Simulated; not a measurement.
**SiAg2As2: a trial structure relaxed**

Where does this trial cell of SiAg2As2 go when cell and atoms are let free?

Program: an electronic-structure code. Level of theory: DFT PBE, scalar-relativistic, plane waves, PAW. These are calculated values, not measurements.

## 1. The system as given

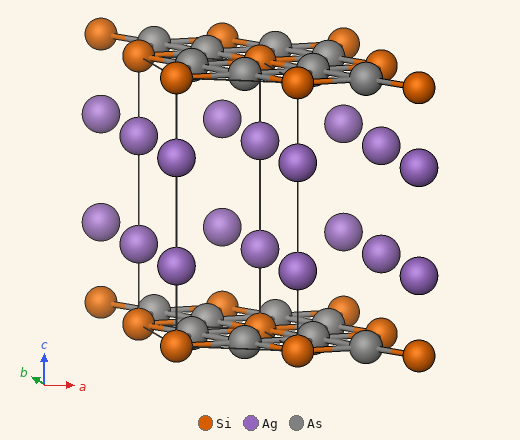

Start, viewed slightly off an axis; silicon orange, silver purple, arsenic grey. 2×2×1 cells are drawn. Atoms on the faces are drawn again on the opposite ones.

Structure file:

```xyz
5
Lattice="3.8402 0.0000 0.0000 -1.9201 3.3257 0.0000 0.0000 0.0000 8.4463" Properties=species:S:1:pos:R:3 pbc="T T T"
Si    0.0000    0.0000    0.0000
Ag    0.0000    0.0000    2.5200
Ag    0.0000    0.0000    5.9263
As    0.0000    2.2171    0.0000
As    1.9201    1.1086    0.0000
```

Recipe of the guess: random cell by space group and Wyckoff sites (P6/mmm, No. 191). Its size is a rough estimate.

## 2. The guess as it stands, on a coarse mesh

The input, input.yaml:

```yaml
crystal:
  lattice:
    - [3.84018769, 0.0, 0.0]
    - [-1.92009384, 3.32570009, 0.0]
    - [0.0, 0.0, 8.44628447]
  atoms:
    - { symbol: Si, position: [0.0, 0.0, 0.0] }
    - { symbol: Ag, position: [0.0, 0.0, 0.2983583] }
    - { symbol: Ag, position: [0.0, 0.0, 0.7016417] }
    - { symbol: As, position: [0.33333333, 0.66666667, 0.0] }
    - { symbol: As, position: [0.66666667, 0.33333333, 0.0] }
basis:
  ecutwfc: 420
kpoints:
  mp_grid: { grid: [6, 6, 2] }
hamiltonian:
  xc: pbe
scf:
  occupations: { method: gaussian, width: 0.1 }
  lower_state_search: "off"
output:
  forces: true
  stress: true
  eigenvalues: true
```

Started as:

```bash
dft run input.yaml --threads 1 --pin off --max-ram 2048MiB --backend cpu --events-out ev --progress --plain --runs-dir out
```

Log (excerpt; [...] marks lines left out):

```text
Warning: RAYON_NUM_THREADS=1 ignored (pool sized by the plan → 1); use --threads N
[...]
Pseudopotentials: kind: paw
Pseudopotential: Si, paw, valence charge 4, recommended cutoff 420 eV (normal), Si.paw
Pseudopotential: Ag, paw, valence charge 19, recommended cutoff 420 eV (normal), Ag.paw
Pseudopotential: As, paw, valence charge 15, recommended cutoff 420 eV (normal), As.paw
Functional definition: PBE
[...]
Crystal: 5 atoms, lattice volume = 107.870 Å³
Basis set: ecut = 420 eV, 2093 PW (Γ), exchange–correlation on 54×54×120 points (8 copies of the dense FFT grid, shifted against one another)
Bands: 44, of which v1, the nominal top of the filled ones, is band 36 counted from 1 (35 counted from 0)
[...]
SCF converged after 7 iterations
Free energy (F): -25518.401043 eV
[...]
E sigma→0 (E₀):  -25518.395240 eV
Entropy (-TS):   -0.011606 eV (-2.321 meV/atom)
Fermi energy:    10.294702 eV
[...]
--- Forces (eV/Å), atoms counted from 1 ---
  atom   1  Si     0.00000000    -0.00000000     0.00000000
  atom   2  Ag     0.00000000     0.00000000     0.92337265
  atom   3  Ag     0.00000000    -0.00000000    -0.92337265
  atom   4  As     0.00000000     0.00000000     0.00000000
  atom   5  As     0.00000000     0.00000000    -0.00000000
[...]
--- Stress (GPa, compression-positive) ---
       55.459193       0.000000      -0.000000
        0.000000      55.459193       0.000000
       -0.000000       0.000000       0.549708
  P = ⅓ Tr σ = 37.1560 GPa (371.560 kbar)
--- Band table (eV; the first three rows and the last of 14) ---
[...]
```

Wall time 2 s (1 thread of Intel Xeon 6975P-C (Granite Rapids), shared host); peak memory 0.46 GiB.

The probe gives pressure 37.2 GPa, largest force 0.92 eV/Å, gap on this mesh none (metal). A cheap, loose relaxation comes first.

[end of part 1 of 3]
